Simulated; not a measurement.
## WSe$_{2}$: single-point calculation

System: WSe$_{2}$ (3 atoms in the cell).
Method: DFT, PBEsol, plane waves, PAW.

The structure was built on a prototype by a generator. The geometry comes from this level: r2scan-rvv10.

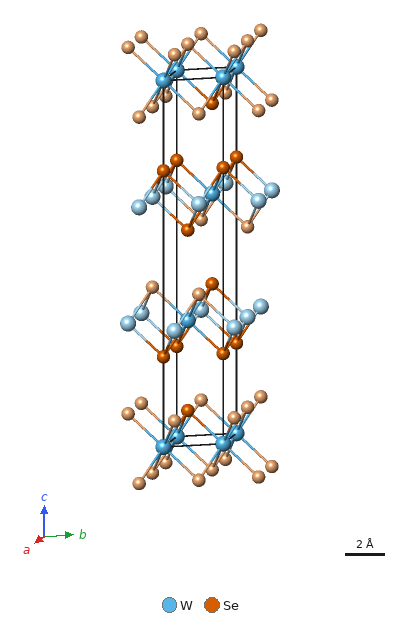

**Figure 1.** The input geometry (ball-and-stick view of the cell 3 times as large as that of the calculation, set on its symmetry axes, seen slightly off an axis; neighbours outside the cell are drawn fainter).

### Input
```yaml
crystal:
  lattice:
    - [1.6433003395, 0.9487598934, 6.4972670243]
    - [-1.6433003395, 0.9487598934, 6.4972670243]
    - [0.0, -1.8975197868, 6.4972670243]
  atoms:
    - { symbol: W, position: [0.0, 0.0, 0.0] }
    - { symbol: Se, position: [0.2462563273, 0.2462563273, 0.2462563273] }
    - { symbol: Se, position: [0.7537436727, 0.7537436727, 0.7537436727] }
kpoints:
  mp_grid: { grid: [6, 6, 6] }
hamiltonian:
  xc: pbesol
scf:
  occupations: { method: fermi_dirac, width: 0.02 }
  n_extra_bands: 4
  max_iter: 59
output:
  forces: true
  stress: true
  eigenvalues: true
basis:
  ecutwfc: -100
```

Hardware: 4 CPU threads, shared host.

Command:
```bash
dft run input.yaml --threads 4 --pin off --max-ram 3686MiB --backend cpu --events-out ev --progress --plain --runs-dir out
```

### The program's output
```
Error: invalid value for `basis.ecutwfc`: must be finite and > 0; got -100 eV
```

### What the run reported

| quantity | value |
| --- | --- |
| outcome | refused by the program |
| space group (tolerance 0.01 Å) | R-3m (166) |

Some settings of this run were drawn to be unusual or wrong. The program refused the input: “invalid value for `basis.ecutwfc`: must be finite and > 0; got -100 eV”

Time and hardware: the run behind this (3 atoms in its input) lasted 0.34 s of wall time on 4 threads (processor not recorded). The program was a development build.
